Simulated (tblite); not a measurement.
## C₃H₁₁BO₂Si₂: frequency calculation

The run: frequency calculation of C₃H₁₁BO₂Si₂. Method and program: GFN2-xTB harmonic vibrations, gas phase (tblite 0.8.0).

It belongs to a series of runs on one base structure; here: H on C replaced by BH2.

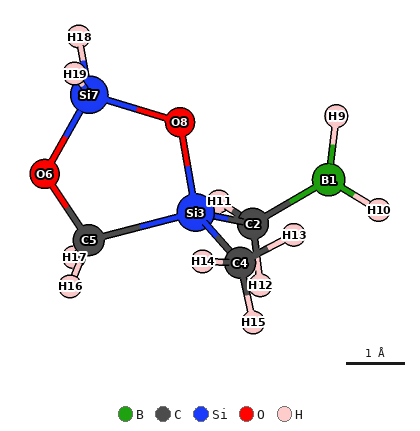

Fig. 1: The structure as given in the input (ball-and-stick view, seen at a tilt; atoms are numbered from 1 in the order of the input). Bond lengths as drawn: B–C 1.54 Å, B–H 1.17 Å, C–H 1.09 Å, C–O 1.42 Å, C–Si 1.90 to 1.93 Å, H–Si 1.45 Å and O–Si 1.62 to 1.65 Å.

### Input file
```
{"job": {"kind": "ir", "xc": "GFN2-xTB", "basis": "xTB"}, "charge": 0, "multiplicity": 1}
B     -2.280093     1.383355    -0.291544
C     -1.472668     0.916324     0.939837
Si    -0.110814    -0.211713     0.213211
C     -0.760809    -1.813880    -0.570893
C      1.294817    -0.551747     1.498630
O      2.497814    -0.061353     0.930196
Si     2.432569     0.695487    -0.504307
O      0.826520     0.583136    -0.860748
H     -2.060056     2.412538    -0.798718
H     -3.108451     0.686043    -0.736133
H     -1.000523     1.716943     1.504909
H     -2.034455     0.292755     1.630938
H     -1.332240    -1.586146    -1.465353
H      0.044538    -2.485542    -0.854691
H     -1.417146    -2.346269     0.109834
H      1.438929    -1.614637     1.705820
H      1.153915    -0.048534     2.459040
H      2.731309     2.110744    -0.375485
H      3.147040    -0.068252    -1.511678
```

The first line tells a small driver script what to run in tblite; the rest is the geometry in Å.

Launched with:
```bash
OMP_NUM_THREADS=1 python <driver script> task.json out
```

### The program's output
```
mode    cm-1     km/mol
  1      34.2      0.70
  2      62.6      0.13
  3      90.9      0.01
  4     104.4      3.37
  5     136.3      4.16
  6     154.7      2.85
  7     165.1      1.94
  8     206.0      5.43
  9     247.9     21.88
 10     285.0      1.60
 11     369.6      5.91
 12     467.1     34.56
 13     514.4      1.30
 14     606.5    133.73
 15     623.7      1.17
 16     665.0     47.54
 17     678.0      6.90
 18     702.7     66.42
 19     721.0     51.01
 20     743.8     68.91
 21     780.5     37.45
 22     793.4    215.22
 23     808.6    130.49
 24     817.5    131.42
 25     828.9    196.80
 26     848.2    228.63
 27     885.6     51.74
 28     929.4    393.82
 29    1023.7     31.27
 30    1062.5    107.56
 31    1082.3    162.56
 32    1088.6    139.97
 33    1171.7      7.24
 34    1214.5    128.68
 35    1254.6      9.09
 36    1365.4     26.16
 37    1461.1      0.01
 38    1469.6      2.88
 39    1472.9      0.74
 40    1476.0      1.46
 41    2337.9    425.23
 42    2364.4    142.60
 43    2634.0    130.25
 44    2671.2    138.68
 45    2919.5     51.19
 46    2943.2     29.44
 47    3002.3     33.92
 48    3008.9     33.48
 49    3036.3     14.97
 50    3047.5     16.02
 51    3050.8     20.37
```

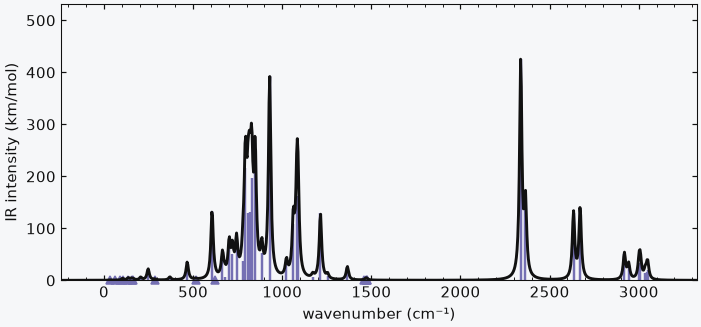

Fig. 2: Harmonic infrared spectrum, unscaled: sticks (degenerate modes added up, dark ones marked on the axis) with a Lorentzian envelope of 16 cm⁻¹ full width, scaled to the tallest stick. 51 modes from 34 to 3051 cm⁻¹, none imaginary. The strongest line is at 2338 cm⁻¹ (425 km/mol).

### Results in brief

```json
{"quantity": "outcome", "value": "converged"}
{"quantity": "total energy", "value": "−679.8135 eV"}
{"quantity": "zero-point energy", "value": "86.3890 kcal/mol"}
{"quantity": "hardware", "value": "1 CPU thread, shared host"}
{"quantity": "wall time", "value": "3.3 s"}
{"quantity": "peak memory", "value": "0.18 GiB"}
```

Hardware: one thread of Intel Xeon at 2.5 GHz. The machine was shared with other jobs.
